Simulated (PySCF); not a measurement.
## Electronic structure of C4H9ClSi (SMILES [SiH3][C@H]1C[C@H](Cl)C1) in real space

Input file:

```
{"job": {"kind": "nmr", "xc": "PBE0", "basis": "pcSseg-1"}, "charge": 0, "multiplicity": 1}
Si    -2.003333    -0.200969     0.152747
C     -0.335954     0.688445    -0.050649
C      0.722939     0.315979     1.007518
C      1.400246    -0.571276    -0.035672
Cl     3.167769    -0.418455    -0.168842
C      0.580586     0.094388    -1.139789
H     -1.767499    -1.639327     0.291020
H     -2.814343     0.057476    -1.036895
H     -2.657930     0.312705     1.355871
H     -0.483471     1.764862    -0.152061
H      1.347351     1.158785     1.299070
H      0.376309    -0.193148     1.905226
H      1.188323    -1.633188     0.087306
H      0.125242    -0.581112    -1.861979
H      1.149350     0.852825    -1.674784
```

Run with:

```sh
OMP_NUM_THREADS=1 python probes_run.py task.json out
```

Geometry: GFN2-xTB.

Level of theory: PBE0/pcSseg-1, SCF density, gas phase, non-relativistic (PySCF 2.14.0).

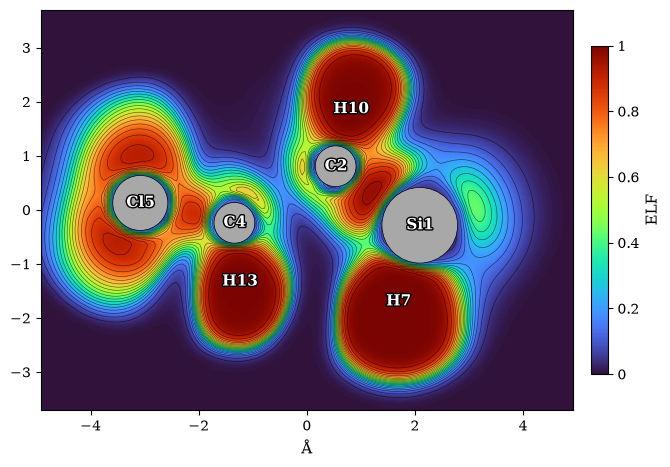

Figure 1. Electron localisation function on the plane of atoms Si1, C2 and H10. Grey discs cover the atomic cores.

### Interpret the plot.

- The plane passes through Si, C, Cl and H nuclei.
- C–Cl (1.78 Å): the ELF peaks at about 0.90 between the atoms, as expected for localised, covalent bonding.
- C–Si (1.90 Å): the ELF peaks at about 0.95 between the atoms, as expected for a shared electron pair.
- C–H (1.09 Å): the ELF climbs to about 1 towards the hydrogen, as it does in any bond to H (an ordinary covalent bond to hydrogen).
- Si–H (1.46 Å): the ELF climbs to about 1 towards the hydrogen.
- The ELF also peaks beside Cl5, away from the bonds: lone-pair regions.

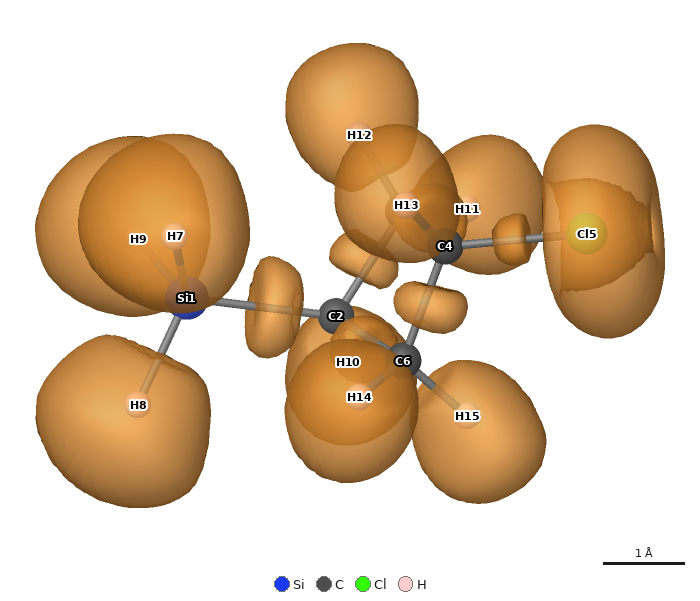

Figure 2. Isosurface of the ELF at 0.8 (orange), seen at a tilt. Only the valence region is drawn (cores and ρ < 0.01 e/Å³ removed).

### Describe the localisation domains.

At this value the surface marks out four regions between bonded C–C atoms (shared pairs), one region between bonded C–Cl atoms (shared pairs), one region between bonded C–Si atoms (shared pairs), nine regions around hydrogen nuclei and one ring or bowl of non-bonding electrons around Cl. Profiles from the grid: C–C (1.53 Å): the ELF peaks at about 0.95 between the atoms: a covalent bond.

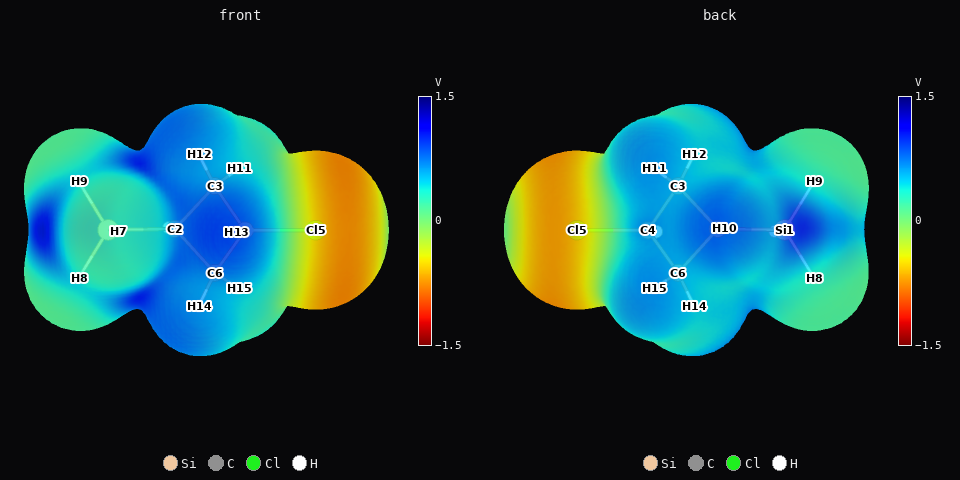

Figure 3. The electrostatic potential painted on the density surface at 0.002 e/bohr³, seen from the front and from behind; red is negative and blue positive.

### Describe the electrostatic potential map.

The most negative region (about −0.8 V) lies over Cl5, the most positive (about +1.1 V) over Si1.

The PBE0/pcSseg-1 NMR shielding run behind this (15 atoms in its input) took 47 s on one thread of Arm Neoverse N1, with a peak memory of 0.74 GiB. The host was shared with other jobs.
